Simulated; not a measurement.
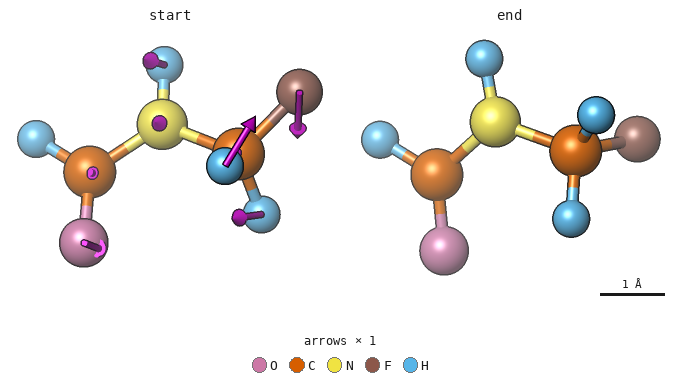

The structure of C$_{2}$H$_{4}$FNO before (left) and after (right) a relaxation, at one scale. The purple arrows give the displacements, at their true length.

The picture is a ball-and-stick view, seen at a tilt.

The start comes from PBE-D4/def2-SVP.

Theory: RKS PBE0-D4/def2-TZVP. Settings: force threshold 0.005 eV/Å; at most 150 steps.

Question: What changed between the two?

Answer: After 22 accepted moves (25 points after the start) the energy has fallen by 5.24 kcal/mol. Largest force component: 0.93 eV/Å at the start, 0.0014 eV/Å at the end. The line search rejected the trial steps at points 3, 11, 22 of the run, counted from 0. The atom that moves furthest after the best rigid fit is the F atom (1.05 Å). Largest moves by element: F 1.05 Å, H 0.94 Å, O 0.89 Å, N 0.35 Å, C 0.25 Å. Among the contacts that change: C–N 1.452 → 1.414 Å, C–H 1.115 → 1.091 Å, C–H 1.128 → 1.106 Å, C–O 1.224 → 1.203 Å. Bond angles that change, for instance: C–N–H 121.5° → 117.8°, N–C–F 107.8° → 111.2°, H–C–H 108.4° → 111.6°. Among other motions, groups turn about C–N by about 80°. The run took roughly 3 core-minutes on a shared host.

Hardware used: 2 threads of AMD EPYC 7B13. The machine was shared with other jobs. The program was a development build.
